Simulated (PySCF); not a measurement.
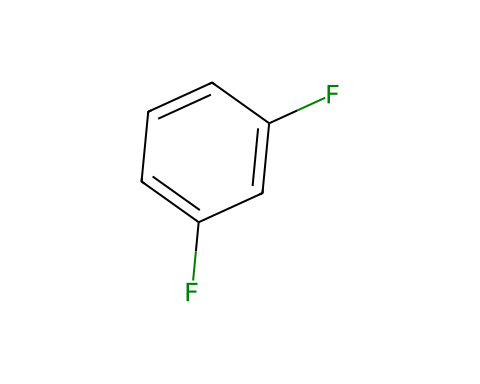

Skeletal drawing of a molecule.

> Write the SMILES.

Fc1cccc(F)c1

> What is the molecular formula?

C6H4F2.

> An optimisation with PBE0-D3(BJ)/def2-TZVP gave a structure of which point group?

C2v.

More results for the same structure follow; atom numbers are the same in all pictures, views and colours differ. The geometry was computed by an optimisation with PBE0-D3(BJ)/def2-TZVP. No frequency run is at hand to confirm it as a minimum.

## Dipole moment

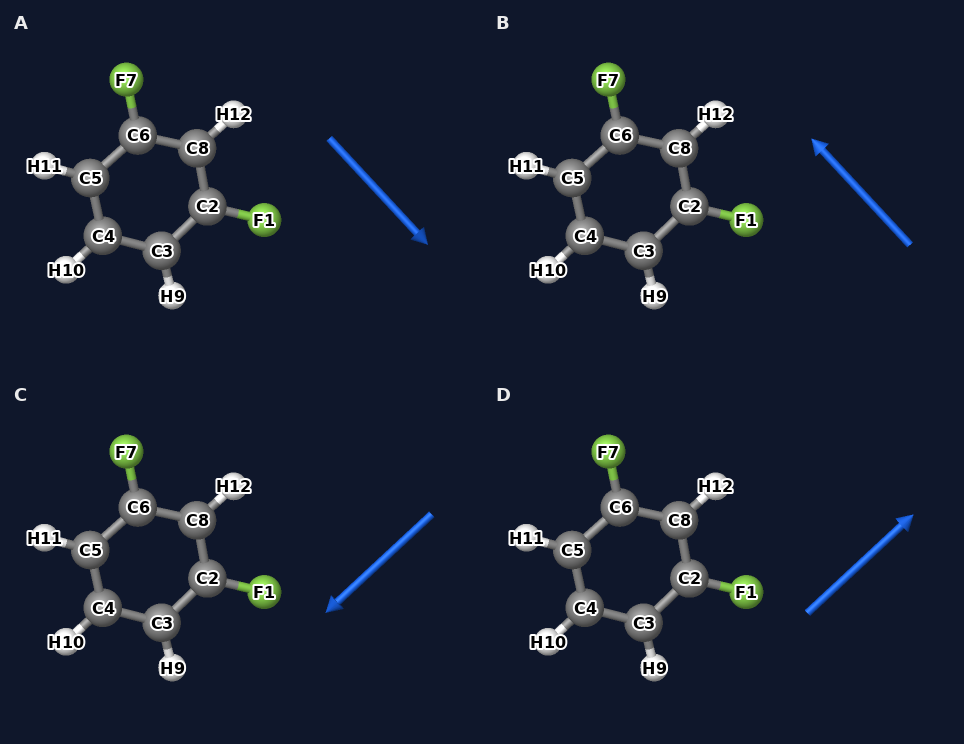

The same molecule four times, each with an arrow. No frequency run is at hand to confirm it as a minimum. Properties computed with ωB97X-D/pcSseg-2 in chloroform (IEF-PCM) (PySCF 2.14.0).

> Which arrow points along the dipole moment, from the negative to the positive end?

C. The dipole moment is 1.80 D; it points from the side of H12 to the side of H10 (the outermost atoms at the two ends).

## Spin–spin coupling

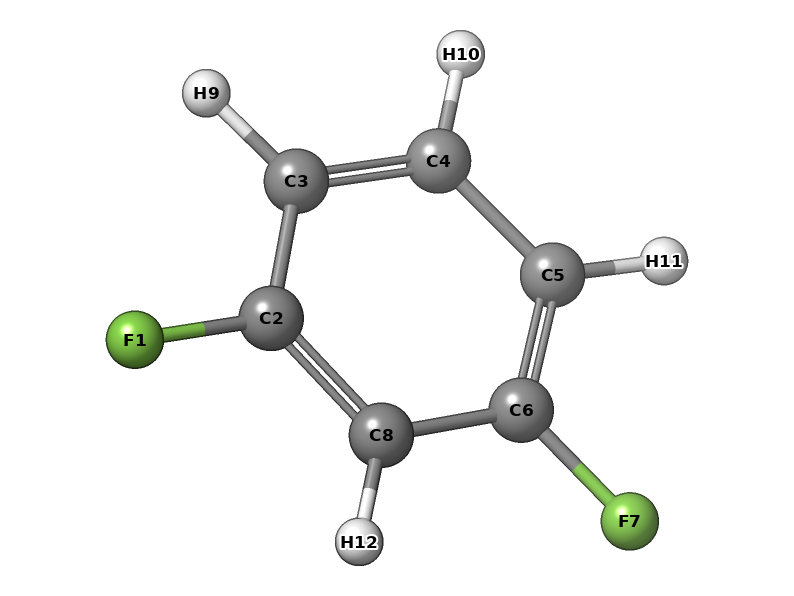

No frequency run is at hand to confirm it as a minimum. Method: PBE0/pcJ-2 indirect spin-spin coupling, non-relativistic, gas phase (PySCF 2.14.0). Isotopes: 13C, 19F, 1H.

Give the spin–spin coupling constants of these pairs, with the number of bonds between them: F1/C2, C6/F7, F1/C3, F7/C8, F1/C6, F1/C4, C2/F7, C4/F7, F7/H11.

```
   pair  bonds apart  J (Hz)
 F1, C2            1  −310.9
 C6, F7            1  −311.1
 F1, C3            2    21.3
 F7, C8            2    24.6
 F1, C6            3     7.9
 F1, C4            3     6.8
 C2, F7            3     7.9
 C4, F7            3     6.8
F7, H11            3     7.2
```

Density functionals are unreliable for couplings to fluorine, so those rows may be far off.

## NMR shielding

The questions are on isotropic NMR shieldings of the C atoms. No frequency run is at hand to confirm it as a minimum. Level of theory: GIAO ωB97X-D/pcSseg-2 NMR shielding, non-relativistic, IEF-PCM chloroform (PySCF 2.14.0).

Give the isotropic NMR shieldings of the C atoms atom by atom.

| atom | σ (ppm) |
| --- | --- |
| C2 | 7.6 |
| C3 | 65.3 |
| C4 | 42.5 |
| C5 | 65.3 |
| C6 | 7.5 |
| C8 | 73.2 |

Wall times with 12 atoms in the input: wB97X-D/pcSseg-2 NMR shielding, 64 s; PBE0/pcJ-2 indirect spin-spin coupling, 2.2 min; PBE0-D3(BJ)/def2-TZVP geometry optimisation, 3.7 min. They ran on 2 threads of Intel Xeon Platinum 8259CL. This isn't a like-for-like benchmark. The hosts were shared, so the times are rough.
